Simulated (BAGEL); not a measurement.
**LiH (SMILES [LiH]) at FCI/STO-3G (density fitting with qzvpp-jkfit)**

What is the electronic atomisation energy of LiH at FCI/STO-3G (density fitting with qzvpp-jkfit)? 

The calculation is run with BAGEL 1.2.2.

17 further runs of the same task are left out: 17 set aside as unsound or not needed.

## 1. The molecule

The species is LiH (2 atoms), meant as a singlet with charge 0. SMILES: `[LiH]`. Geometry: the measured bond length.

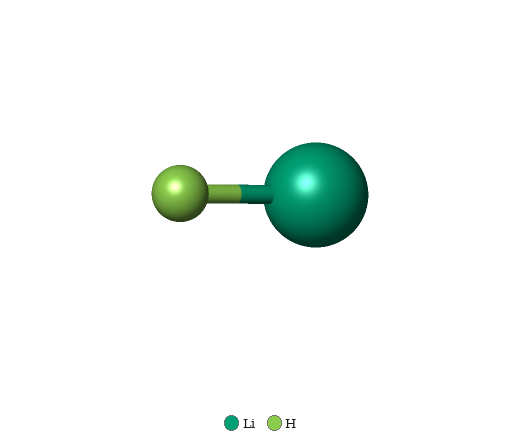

Viewed from a chosen angle; lithium teal, hydrogen green.

## 2. A single-point energy at FCI/STO-3G (density fitting with qzvpp-jkfit)

Input file input.json:

```json
{ "bagel": [

{
  "title": "molecule",
  "basis": "sto-3g",
  "df_basis": "qzvpp-jkfit",
  "angstrom": true,
  "geometry": [
    { "atom": "Li", "xyz": [       0.000000,       0.000000,       0.000000 ] },
    { "atom": "H", "xyz": [       0.000000,       0.000000,       1.595700 ] }
  ]
},

{ "title": "hf" },

{ "title": "fci", "nstate": 1 }

]}
```

On the command line:

```bash
$ BAGEL_NUM_THREADS=1 BAGEL input.json > input.out
```

Output:

```text
* using 1 threads per process

  ===============================================================
  ===============================================================

  *** Geometry ***

  { "atom" : "Li", "xyz" : [      0.000000,      0.000000,      0.000000 ] },
  { "atom" : "H", "xyz" : [      0.000000,      0.000000,      3.015436 ] },

  Number of auxiliary basis functions:       69

  Since a DF basis is specified, we compute 2- and 3-index integrals:
    o Being stored without compression. Storage requirement is 0.000 GB

[... 20 lines left out ...]
    * SCF iteration converged.
[... 1 line left out ...]
    * Permanent dipole moment:
[... 22 lines left out ...]
 Space is made up of 4 determinants.
  o forming links

     guess   0:   closed 11....               open ......

  === FCI iteration ===

      0  0        -7.86208765     9.42e-03      0.00
      1  0        -7.88188801     9.13e-04      0.00
      2  0        -7.88235128     6.05e-04      0.00
[... 7 lines of this table left out ...]
     10  0 *      -7.88247398     7.76e-12      0.00

     * ci vector, state   0, <S^2> = -0.0000
       22....     0.9870672236
       2....2    -0.1137149342
       2.a..b     0.0593438900
       2.b..a     0.0593438900

    * METHOD: FCI                                  0.00

  ===============================================================
```

It took 0.28 s on 1 thread of Intel Xeon Platinum 8488C (Sapphire Rapids), shared host.

## 3. The H atom: a single-point energy at UHF/STO-3G (density fitting with qzvpp-jkfit)

Input file job.json:

```json
{ "bagel" : [

{
  "title" : "molecule",
  "basis" : "sto-3g",
  "df_basis" : "qzvpp-jkfit",
  "angstrom" : true,
  "geometry" : [
    { "atom" : "H", "xyz" : [       0.000000,       0.000000,       0.000000 ] }
  ]
},

{ "title" : "uhf", "nopen" : 1 },

{ "title" : "print", "file" : "orbitals.molden", "orbitals" : true }

]}
```

Run the same way, it converges to -0.46658 Eh (log not shown).

## 4. The Li atom at the same level

Input file calc.json:

```json
{ "bagel": [

{
  "title": "molecule",
  "basis": "sto-3g",
  "df_basis": "qzvpp-jkfit",
  "angstrom": true,
  "geometry": [
    { "atom": "Li", "xyz": [       0.000000,       0.000000,       0.000000 ] }
  ]
},

{
  "title": "hf",
  "charge": 1
},

{
  "title": "fci",
  "nstate": 1,
  "nspin": 1
}

]}
```

Run the same way, it converges to -7.31591 Eh (log not shown).

## 5. What came out

At FCI/STO-3G (density fitting with qzvpp-jkfit):

| quantity | value |
| --- | --- |
| molecule: total energy | -7.88247 Eh |
| H atom: total energy | -0.46658 Eh |
| H atom: dipole moment | 0.00 D |
| H atom: ⟨S²⟩ | 0.750 |
| Li atom: total energy | -7.31591 Eh |
| electronic atomisation energy | 2.721 eV |

In words: Taking the molecule apart into free atoms costs 2.72 eV (63 kcal/mol), before zero-point energy and without spin-orbit coupling. In a minimal basis such a difference can be off by several eV, whatever the method.
